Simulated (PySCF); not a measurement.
Run report: C$_{3}$H$_{9}$AlS, spin–spin coupling calculation

C$_{3}$H$_{9}$AlS, SMILES CC(C)[S][AlH2], computed with B3LYP/cc-pVTZ indirect spin-spin coupling, non-relativistic, gas phase (PySCF 2.14.0).

The geometry comes from this level: PBE0-D3(BJ)/def2-SVP. Figures and captions count atoms from 1; the log counts them from 0 in places.

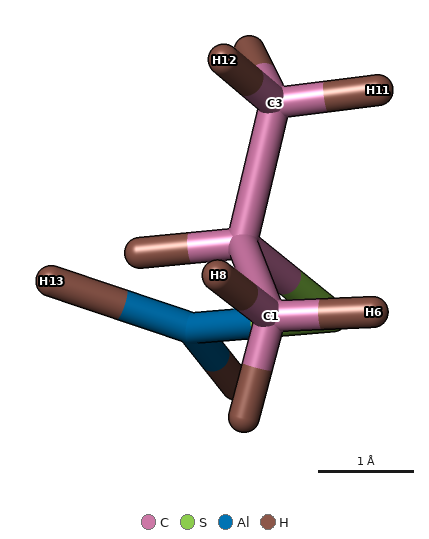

**Figure 1.** The structure as given in the input (stick view, seen at an oblique angle; atoms are numbered from 1 in the order of the input). Sticks mark near contacts. Bond lengths as drawn: Al–H 1.58 to 1.59 Å, Al–S 2.17 Å, C–C 1.52 Å, C–H 1.10 Å and C–S 1.86 Å.

Summary

- outcome: converged
- total energy: −760.500896 hartree
- HOMO: −6.92 eV
- LUMO: −1.45 eV
- dipole moment: 1.60 D
- hardware: 1 CPU thread, shared host
- wall time: 68 s
- peak memory: 1 GiB

The input
```
{"job": {"kind": "j", "xc": "B3LYP", "basis": "cc-pVTZ"}, "charge": 0, "multiplicity": 1}
C     -0.993323    -1.514062     0.296503
C     -0.295749    -0.185933     0.053517
C     -1.250763     0.994340     0.095169
S      1.024475     0.026246     1.340977
Al     2.725817     0.702047     0.169601
H     -1.463631    -1.532877     1.292265
H     -0.285919    -2.353720     0.240472
H     -1.782140    -1.672912    -0.456628
H      0.204138    -0.214104    -0.928317
H     -0.732875     1.938299    -0.128457
H     -1.712402     1.089949     1.090359
H     -2.055986     0.859428    -0.645737
H      2.546410     0.826154    -1.404507
H      4.062795     1.022527     0.956409
```

The first line tells a small driver script what to run in PySCF; the rest is the geometry in Å.

Run as:
```bash
OMP_NUM_THREADS=1 python <driver script> task.json out
```

Output
```
coarse grid: 12088 points
cycle   1  E = -760.4426575240  dE =  8.895e-02  |g| = 4.322e-01  |ddm| = 7.313e+00
cycle   2  E = -760.4096258468  dE =  3.303e-02  |g| = 5.526e-01  |ddm| = 1.905e+00
cycle   3  E = -760.4950708374  dE = -8.544e-02  |g| = 7.341e-02  |ddm| = 1.033e+00
cycle   4  E = -760.4964533688  dE = -1.383e-03  |g| = 3.331e-02  |ddm| = 1.650e-01
cycle   5  E = -760.4967449270  dE = -2.916e-04  |g| = 6.964e-03  |ddm| = 5.570e-02
cycle   6  E = -760.4967547529  dE = -9.826e-06  |g| = 2.420e-03  |ddm| = 1.326e-02
final grid: 105608 points
cycle   7  E = -760.5008908481  dE = -6.014e-05  |g| = 4.751e-03  |ddm| = 8.846e-02
cycle   8  E = -760.5008879939  dE =  2.854e-06  |g| = 5.637e-03  |ddm| = 1.796e-02
cycle   9  E = -760.5008961911  dE = -8.197e-06  |g| = 5.171e-04  |ddm| = 9.966e-03
cycle  10  E = -760.5008962533  dE = -6.224e-08  |g| = 2.396e-04  |ddm| = 1.188e-03
cycle  11  E = -760.5008962688  dE = -1.552e-08  |g| = 6.624e-05  |ddm| = 4.549e-04
cycle  12  E = -760.5008962698  dE = -9.702e-10  |g| = 1.513e-05  |ddm| = 1.142e-04
```

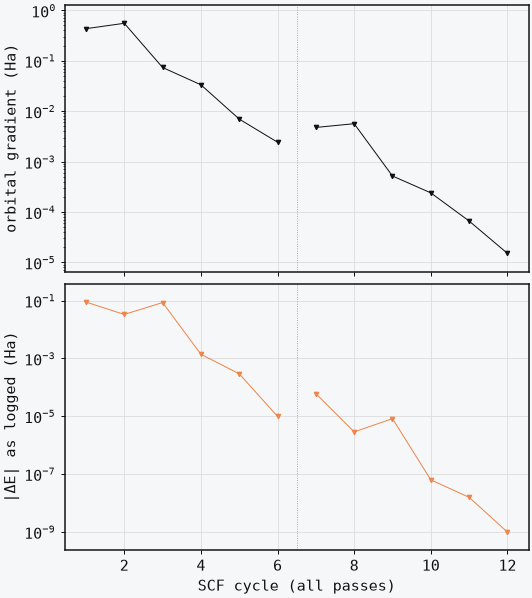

**Figure 2.** Convergence of the self-consistent field: orbital gradient and size of the energy change against the SCF cycle. The dotted line marks the change from a coarse to the final integration grid. The first 6 cycles use a coarse grid, the final grid takes over at cycle 7, and the field converges after 12 cycles in all.

```
converged SCF energy = -760.5008962698

Indirect spin-spin couplings (Hz)
  i      j    bonds     total        FC       PSO       DSO        SD
  0 C    1 C    1     28.964    29.449    -0.709     0.224         -
  0 C    2 C    2      1.060     1.278    -0.221     0.002         -
  0 C    3 S    2      3.882     4.092    -0.214     0.003         -
  0 C    4 Al   3      4.282     4.242     0.090    -0.051         -
  0 C    5 H    1    120.346   118.368     1.286     0.691         -
  0 C    6 H    1    122.101   120.151     1.280     0.670         -
  0 C    7 H    1    116.317   114.266     1.396     0.655         -
  0 C    8 H    2     -2.496    -2.470     0.061    -0.086         -
  0 C    9 H    3      9.391     9.483     0.340    -0.433         -
  0 C   10 H    3      2.448     2.439     0.008     0.000         -
  0 C   11 H    3      1.905     1.880     0.008     0.018         -
  0 C   12 H    4     -0.174    -0.147     0.072    -0.100         -
  0 C   13 H    4      0.986     1.110     0.114    -0.238         -
  1 C    2 C    1     29.145    29.666    -0.745     0.225         -
  1 C    3 S    1    -12.574   -14.164     1.542     0.047         -
  1 C    4 Al   2     -0.883    -0.670    -0.218     0.005         -
  1 C    5 H    2     -4.468    -4.503     0.072    -0.037         -
  1 C    6 H    2     -3.841    -3.828     0.036    -0.049         -
  1 C    7 H    2      0.190     0.069     0.173    -0.052         -
  1 C    8 H    1    131.401   129.753     0.515     1.132         -
  1 C    9 H    2     -3.818    -3.805     0.029    -0.042         -
  1 C   10 H    2     -4.556    -4.596     0.074    -0.034         -
  1 C   11 H    2      0.114    -0.009     0.174    -0.050         -
  1 C   12 H    3      5.172     5.129    -0.117     0.161         -
  1 C   13 H    3      4.251     4.501     0.056    -0.306         -
  2 C    3 S    2      2.094     2.409    -0.317     0.002         -
  2 C    4 Al   3      0.757     0.753     0.029    -0.026         -
  2 C    5 H    3      2.684     2.675     0.001     0.009         -
  2 C    6 H    3      9.463     9.558     0.341    -0.436         -
  2 C    7 H    3      1.691     1.668     0.011     0.012         -
  2 C    8 H    2     -2.028    -1.996     0.051    -0.084         -
  2 C    9 H    1    121.479   119.499     1.298     0.682         -
  2 C   10 H    1    120.796   118.839     1.263     0.695         -
  2 C   11 H    1    115.532   113.484     1.389     0.659         -
  3 S    5 H    3      1.754     1.705     0.033     0.017         -
  3 S    6 H    3      1.182     1.139     0.027     0.016         -
  3 S    7 H    3      7.115     7.207     0.019    -0.111         -
  3 S    8 H    2      0.798     0.735     0.080    -0.016         -
  3 S    9 H    3      0.803     0.782     0.012     0.009         -
  3 S   10 H    3      1.469     1.464    -0.013     0.017         -
  3 S   11 H    3      5.222     5.342    -0.009    -0.111         -
  3 S   12 H    2      0.158     0.686    -0.462    -0.067         -
  3 S   13 H    2     10.393    10.803    -0.350    -0.060         -
  4 Al   5 H    4     -0.344    -0.293     0.233    -0.284         -
  4 Al   7 H    4      1.091     1.154     0.172    -0.235         -
  4 Al   8 H    3      7.072     7.346    -0.504     0.229         -
  4 Al   9 H    4     -0.242    -0.199    -0.128     0.084         -
  4 Al  10 H    4     -0.202    -0.126     0.153    -0.229         -
  4 Al  11 H    4     -0.230    -0.151     0.141    -0.219         -
  4 Al  12 H    1    253.062   254.701    -1.839     0.200         -
  4 Al  13 H    1    258.343   260.003    -1.830     0.170         -
  5 H    6 H    2    -11.135   -11.296     2.426    -2.266         -
  5 H    7 H    2    -11.125   -11.217     2.427    -2.335         -
  5 H    8 H    3     12.933    13.251     2.289    -2.607         -
  5 H    9 H    4     -0.453    -0.269     1.344    -1.527         -
  5 H   11 H    4     -0.238    -0.257     0.522    -0.503         -
  5 H   13 H    5     -0.480    -0.053     0.451    -0.879         -
  6 H    7 H    2    -11.194   -11.268     2.499    -2.425         -
  6 H    8 H    3      4.129     3.874     0.313    -0.058         -
  6 H    9 H    4      2.841     3.090     1.502    -1.750         -
  6 H   10 H    4     -0.475    -0.288     1.341    -1.529         -
  6 H   13 H    5     -0.291     0.116     0.232    -0.639         -
  7 H    8 H    3      3.146     2.956     0.436    -0.246         -
  7 H   10 H    4     -0.240    -0.248     0.579    -0.571         -
  7 H   11 H    4      0.190    -0.062    -1.021     1.274         -
  7 H   13 H    5      0.550     0.943     0.571    -0.964         -
  8 H    9 H    3      4.435     4.154     0.279     0.002         -
  8 H   10 H    3     12.817    13.130     2.286    -2.598         -
  8 H   11 H    3      2.725     2.539     0.462    -0.276         -
  8 H   13 H    4     -0.264     0.600     0.257    -1.121         -
  9 H   10 H    2    -11.220   -11.399     2.410    -2.231         -
  9 H   11 H    2    -11.132   -11.227     2.470    -2.375         -
  9 H   12 H    5      0.220     0.014    -0.404     0.610         -
  9 H   13 H    5     -0.397     0.042     0.099    -0.538         -
 10 H   11 H    2    -11.042   -11.134     2.426    -2.334         -
 10 H   12 H    5     -0.205    -0.018     0.628    -0.815         -
 10 H   13 H    5     -0.427    -0.008     0.412    -0.831         -
 12 H   13 H    2     38.481    39.981     0.662    -2.162         -
```

Hardware used: one thread of Arm Neoverse V2. The machine was shared with other jobs.
